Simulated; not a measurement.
SiH₄OF₂: geometry relaxation (part 1 of 2)

SiH₄OF₂, computed with RKS PBE0-D4/def2-SVP.

The input holds or restrains some coordinates. It belongs to a series of runs on one base structure; here: pulled along the bonds that form and break, towards end B. Figures and captions count atoms from 1; the log counts them from 0 in places.

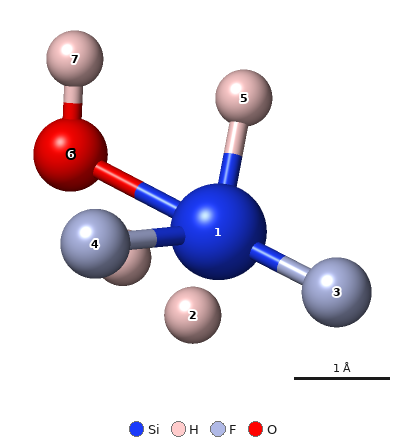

**Figure 1.** The input geometry (ball-and-stick view, seen at a tilt; atoms are numbered from 1 in the order of the input).

### Results in brief

| quantity | value |
| --- | --- |
| outcome | converged under the restraints of the input |
| total energy | −15407.9403 eV |
| mean-field energy | −15407.8384 eV |
| largest force (length of the vector) at the end, held atoms and coordinates included | 1.724 eV/Å |
| hardware | 1 thread of AMD EPYC (Zen 3), 32 GiB of memory available, shared host |
| wall time | 62 s |
| peak memory | 0.16 GiB |

### Input
```yaml
crystal:
  periodic: [false, false, false]
  atoms:
    - { symbol: Si, position_ang: [0.0, 0.0, 0.0] }
    - { symbol: H, position_ang: [0.0, 0.0, 1.81] }
    - { symbol: F, position_ang: [1.4994, 0.0, -0.5295] }
    - { symbol: F, position_ang: [-0.7489, 1.2974, -0.5295] }
    - { symbol: H, position_ang: [-0.6877, -1.1914, -0.4862] }
    - { symbol: O, position_ang: [-1.879, 0.006, 0.6243] }
    - { symbol: H, position_ang: [-2.4259, -0.6226, 0.0535] }
    - { symbol: H, position_ang: [-0.9605, 0.0031, 1.7351] }
basis:
  gaussian: { orbitals: def2-SVP }
hamiltonian:
  xc: pbe0
  dispersion: d4
relax:
  f_tol: 0.15
  max_steps: 25
  restrain:
    - { distance: [0, 5], at: 1.68, k: 30.0 }
    - { distance: [7, 1], at: 0.66, k: 30.0 }
    - { distance: [0, 1], at: 2.66, k: 30.0 }
    - { distance: [7, 5], at: 2.21, k: 30.0 }
output:
  orbitals: {}
```

Run as:
```bash
dft run input.yaml --threads 1 --pin off --max-ram 2048MiB --backend cpu --events-out ev --progress --plain --runs-dir out
```

### What the program printed
```
The last accepted step is kept in [file] (removed where the run ends without a failure and the disk answers)
Engine: dft, x86_64-unknown-linux-gnu
Functional definition: PBE0
  parameter a = 0.25
  parameter kappa = 0.804
  parameter beta = 0.06672455060314922
  exchange = (1 - a)*pbe_x(kappa = kappa, mu = beta*pi^2/3) + a*exact_x
  correlation = pbe_c(beta = beta)
810 factors; integrals over basis functions are off by at most 3.6e-4 eV
mean field evaluation 1: about -15396.6731 eV, gradient 6.2e1 eV
mean field evaluation 2: about -15355.6974 eV, gradient 1.4e2 eV
mean field evaluation 4: about -15403.2512 eV, gradient 8.6e0 eV
mean field evaluation 8: about -15403.3812 eV, gradient 4.4e-1 eV
mean field evaluation 16: about -15403.3816 eV, gradient 1.6e-5 eV
mean field -15403.38161220 eV, -566.0638334615 hartree, gradient 1.6e-5 eV, S^2 0.000000; 0 other end points of the search recorded, 0 dependent functions left out
the calculation of the forces begins
reference -15403.38163464 eV, -566.0638342858 hartree; 22, 22 occupied and 58, 58 virtual orbitals, 810 factors
relax step   1: F+E_penalty+E_count = -15403.48433600 eV  Δ(F+E_penalty+E_count) = +0.000e0 eV  max|allowed force component| = 4.457e0 eV/Å  E_restraint = 22.43056885 eV  max|allowed force component, restraints' pulls added| = 2.413e1 eV/Å  Δτ_max = 0.0000 Å  (27 SCF iters, accepted)
  distance Si 0 - O 5 = 1.9800 Å
  distance H 7 - H 1 = 0.9634 Å
  distance Si 0 - H 1 = 1.8100 Å
  distance H 7 - O 5 = 1.4414 Å
these checks for a lower state are left out or cut short: starts, cluster_reference, orbital_swaps, neighbouring_geometries, increment
810 factors; integrals over basis functions are off by at most 4.0e-4 eV
mean field -15403.57279976 eV, -566.0708594745 hartree, gradient 1.3e-5 eV, S^2 0.000000; 0 other end points of the search recorded, 0 dependent functions left out
[... from here on the field's lines of each further geometry are left out, up to the last ...]
relax step   2: F+E_penalty+E_count = -15403.67471476 eV  Δ(F+E_penalty+E_count) = -1.904e-1 eV  max|allowed force component| = 4.451e0 eV/Å  E_restraint = 9.18457809 eV  max|allowed force component, restraints' pulls added| = 1.470e1 eV/Å  Δτ_max = 0.1949 Å  (34 SCF iters, accepted)
relax step   3: F+E_penalty+E_count = -15404.39406488 eV  Δ(F+E_penalty+E_count) = -7.194e-1 eV  max|allowed force component| = 3.134e0 eV/Å  E_restraint = 1.85875912 eV  max|allowed force component, restraints' pulls added| = 7.516e0 eV/Å  Δτ_max = 0.1948 Å  (33 SCF iters, accepted)
relax step   4: F+E_penalty+E_count = -15405.99040018 eV  Δ(F+E_penalty+E_count) = -1.596e0 eV  max|allowed force component| = 2.793e0 eV/Å  E_restraint = 0.02473241 eV  max|allowed force component, restraints' pulls added| = 1.648e0 eV/Å  Δτ_max = 0.1932 Å  (31 SCF iters, accepted)
relax step   5: F+E_penalty+E_count = -15406.68131666 eV  Δ(F+E_penalty+E_count) = -6.909e-1 eV  max|allowed force component| = 2.085e0 eV/Å  E_restraint = 0.05713415 eV  max|allowed force component, restraints' pulls added| = 1.022e0 eV/Å  Δτ_max = 0.1951 Å  (28 SCF iters, accepted)
relax step   6: F+E_penalty+E_count = -15407.13821142 eV  Δ(F+E_penalty+E_count) = -4.569e-1 eV  max|allowed force component| = 1.553e0 eV/Å  E_restraint = 0.07519887 eV  max|allowed force component, restraints' pulls added| = 1.080e0 eV/Å  Δτ_max = 0.1998 Å  (27 SCF iters, accepted)
relax step   7: F+E_penalty+E_count = -15407.50213912 eV  Δ(F+E_penalty+E_count) = -3.639e-1 eV  max|allowed force component| = 1.236e0 eV/Å  E_restraint = 0.07998982 eV  max|allowed force component, restraints' pulls added| = 1.032e0 eV/Å  Δτ_max = 0.1948 Å  (27 SCF iters, accepted)
relax step   8: F+E_penalty+E_count = -15407.72794760 eV  Δ(F+E_penalty+E_count) = -2.258e-1 eV  max|allowed force component| = 1.197e0 eV/Å  E_restraint = 0.07949986 eV  max|allowed force component, restraints' pulls added| = 9.310e-1 eV/Å  Δτ_max = 0.1950 Å  (26 SCF iters, accepted)
relax step   9: F+E_penalty+E_count = -15407.73600362 eV  Δ(F+E_penalty+E_count) = -8.056e-3 eV  max|allowed force component| = 1.700e0 eV/Å  E_restraint = 0.05916452 eV  max|allowed force component, restraints' pulls added| = 8.419e-1 eV/Å  Δτ_max = 0.1339 Å  (26 SCF iters, accepted)
relax step  10: F+E_penalty+E_count = -15407.78656170 eV  Δ(F+E_penalty+E_count) = -5.056e-2 eV  max|allowed force component| = 1.073e0 eV/Å  E_restraint = 0.09688306 eV  max|allowed force component, restraints' pulls added| = 1.262e0 eV/Å  Δτ_max = 0.1333 Å  (25 SCF iters, accepted)
relax step  11: F+E_penalty+E_count = -15407.81810383 eV  Δ(F+E_penalty+E_count) = -3.154e-2 eV  max|allowed force component| = 1.736e0 eV/Å  E_restraint = 0.06655000 eV  max|allowed force component, restraints' pulls added| = 2.756e-1 eV/Å  Δτ_max = 0.1999 Å  (27 SCF iters, accepted)
relax step  12: F+E_penalty+E_count = -15407.86677440 eV  Δ(F+E_penalty+E_count) = -4.867e-2 eV  max|allowed force component| = 1.547e0 eV/Å  E_restraint = 0.09415495 eV  max|allowed force component, restraints' pulls added| = 8.932e-1 eV/Å  Δτ_max = 0.1935 Å  (27 SCF iters, accepted)
relax step  13: F+E_penalty+E_count = -15407.91166303 eV  Δ(F+E_penalty+E_count) = -4.489e-2 eV  max|allowed force component| = 1.595e0 eV/Å  E_restraint = 0.07291317 eV  max|allowed force component, restraints' pulls added| = 3.173e-1 eV/Å  Δτ_max = 0.1998 Å  (26 SCF iters, accepted)
relax step  14: F+E_penalty+E_count = -15407.93095034 eV  Δ(F+E_penalty+E_count) = -1.929e-2 eV  max|allowed force component| = 1.636e0 eV/Å  E_restraint = 0.06237333 eV  max|allowed force component, restraints' pulls added| = 1.900e-1 eV/Å  Δτ_max = 0.1991 Å  (26 SCF iters, accepted)
relax step  15: F+E_penalty+E_count = -15407.93020818 eV  Δ(F+E_penalty+E_count) = +7.422e-4 eV  max|allowed force component| = 1.699e0 eV/Å  E_restraint = 0.05958242 eV  max|allowed force component, restraints' pulls added| = 1.888e-1 eV/Å  Δτ_max = 0.0324 Å  (27 SCF iters, accepted)
relax step  16: F+E_penalty+E_count = -15407.92929368 eV  Δ(F+E_penalty+E_count) = +9.145e-4 eV  max|allowed force component| = 1.726e0 eV/Å  E_restraint = 0.05843713 eV  max|allowed force component, restraints' pulls added| = 3.809e-1 eV/Å  Δτ_max = 0.0253 Å  (28 SCF iters, accepted)
relax step  17: F+E_penalty+E_count = -15407.93432360 eV  Δ(F+E_penalty+E_count) = -5.030e-3 eV  max|allowed force component| = 1.220e0 eV/Å  E_restraint = 0.08086346 eV  max|allowed force component, restraints' pulls added| = 1.160e0 eV/Å  Δτ_max = 0.1909 Å  (27 SCF iters, rejected (line search))
the calculation of the forces begins
reference -15407.83843735 eV, -566.2276187646 hartree; 22, 22 occupied and 58, 58 virtual orbitals, 810 factors
relax step  18: F+E_penalty+E_count = -15407.94027066 eV  Δ(F+E_penalty+E_count) = -1.098e-2 eV  max|allowed force component| = 1.631e0 eV/Å  E_restraint = 0.06117435 eV  max|allowed force component, restraints' pulls added| = 1.143e-1 eV/Å  Δτ_max = 0.0948 Å  (27 SCF iters, accepted)
```

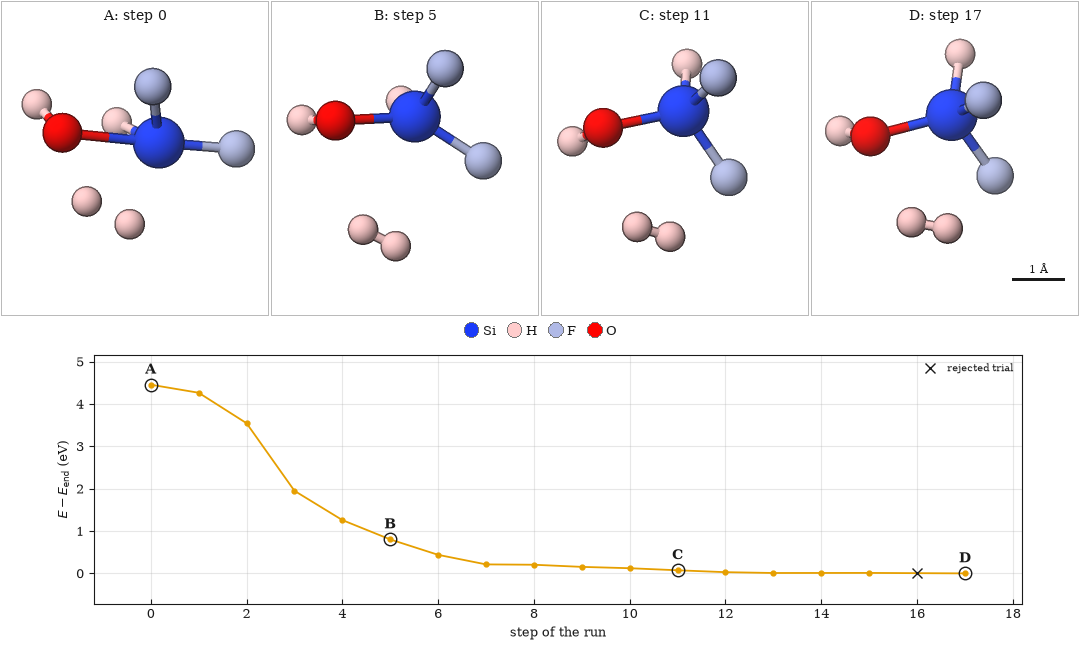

**Figure 2.** Frames of the restrained relaxation (ball-and-stick view, seen at a tilt) above the curves, on which the letters mark them (the first geometry is step 0 here and step 1 in the log).

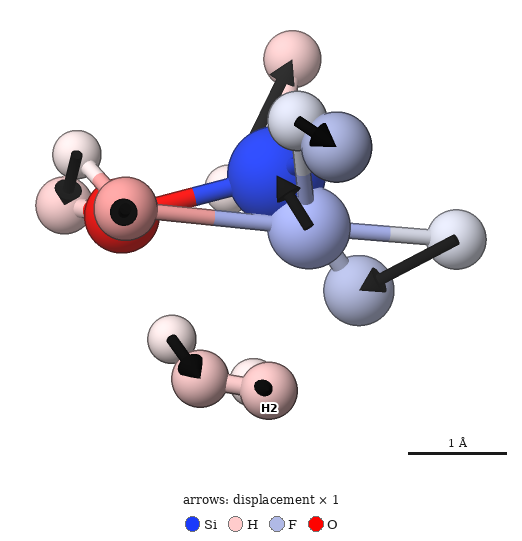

**Figure 3.** Start (faint) and end (solid) with the displacements as black arrows, at true length (ball-and-stick view, seen at a tilt). The two geometries are laid on each other by the best rigid fit. The energy falls by 4.456 eV in 17 geometry steps. The largest force component goes from 4.5 to 1.6 eV/Å. The line search rejected the trial step at point 16 (counted from 0) and went back. H5 moves most after the best rigid fit: 1.50 Å. By element the largest moves are H 1.50 Å, F 1.18 Å, Si 0.65 Å, O 0.50 Å. Among the contacts that change: Si1–O6 1.980 → 1.658 Å, H2–H8 0.963 → 0.719 Å, O6–H7 1.010 → 0.964 Å, Si1–F3 1.590 → 1.608 Å. New bonds form: H2–H8 (0.96 → 0.72 Å). Among the angles that change: F3–Si1–O6 178.9° → 112.0°, H5–Si1–O6 70.1° → 112.6°, F4–Si1–O6 69.8° → 107.5°. (Atoms are counted from 1 in the order of the input.)

```
  distance Si 0 - O 5 = 1.6577 Å
  distance H 7 - H 1 = 0.7188 Å
  distance Si 0 - H 1 = 2.6683 Å
  distance H 7 - O 5 = 2.2177 Å
810 factors; integrals over basis functions are off by at most 4.2e-4 eV
mean field -15407.83841581 eV, -566.2276179729 hartree, gradient 1.9e-5 eV, S^2 0.000000; 1 other end points of the search recorded, 0 dependent functions left out
the calculation of the forces begins
reference -15407.83843735 eV, -566.2276187646 hartree; 22, 22 occupied and 58, 58 virtual orbitals, 810 factors
Total energy: -15407.94029220 eV, -566.2313618612 hartree
Atom 0 at    -0.483139    -0.146036    -0.410512 Å, force    -0.570407    -0.200438     0.151604 eV/Å
Atom 1 at     0.063379     0.768534     2.035873 Å, force     1.631304     0.557382     0.005200 eV/Å
Atom 2 at     0.830208    -0.844198     0.199785 Å, force    -0.008402     0.005730     0.000341 eV/Å
Atom 3 at    -0.221465     1.432575    -0.464474 Å, force     0.012599     0.012107    -0.007359 eV/Å
Atom 4 at    -0.657114    -0.665042    -1.781155 Å, force    -0.003106     0.002708     0.000944 eV/Å
Atom 5 at    -1.817856    -0.398132     0.539687 Å, force     0.329256    -0.113479    -0.512352 eV/Å
Atom 6 at    -2.295764    -1.227131     0.423714 Å, force     0.056498     0.099628    -0.017352 eV/Å
Atom 7 at    -0.620848     0.571930     2.134783 Å, force    -1.447742    -0.363639     0.378974 eV/Å
Dipole moment:    -0.346372    -0.427815    -0.186815 e Å
```

### Trajectory as extended XYZ (Å, eV, eV/Å), 18 frames, from step=1 to step=18
```
8
Properties=species:S:1:pos:R:3:forces:R:3 step=1 energy=-15403.48434
Si    0.0000    0.0000    0.0000   -4.4570  -0.8292   0.5754
H     0.0000    0.0000    1.8100    0.6964   0.2773  -0.6616
F     1.4994    0.0000   -0.5295    0.7766   0.3831   0.5434
F    -0.7489    1.2974   -0.5295    2.6428   2.9345  -2.0484
H    -0.6877   -1.1914   -0.4862    1.6501  -1.1873  -0.5248
O    -1.8790    0.0060    0.6243   -1.2386  -1.7150   2.0538
H    -2.4259   -0.6226    0.0535    0.9920   0.9896   1.8469
H    -0.9605    0.0031    1.7351   -1.0622  -0.8531  -1.7846
8
Properties=species:S:1:pos:R:3:forces:R:3 step=2 energy=-15403.67471
Si   -0.0848   -0.0120   -0.1338   -4.4505  -0.0090   0.7166
H    -0.0316    0.0038    2.0023    0.8097   0.1773  -0.1117
F     1.4848    0.0037   -0.5210   -0.4243   0.3227   1.0544
F    -0.7317    1.3555   -0.5731    2.6837   3.0888  -1.9967
H    -0.6813   -1.2238   -0.5093    1.2161  -2.2188  -1.1738
O    -1.8968    0.0084    0.5181    0.3565  -0.8779   2.0614
H    -2.4362   -0.6351    0.0513    0.0014  -0.2597   0.1258
H    -0.8251   -0.0081    1.8431   -0.1925  -0.2235  -0.6760
```
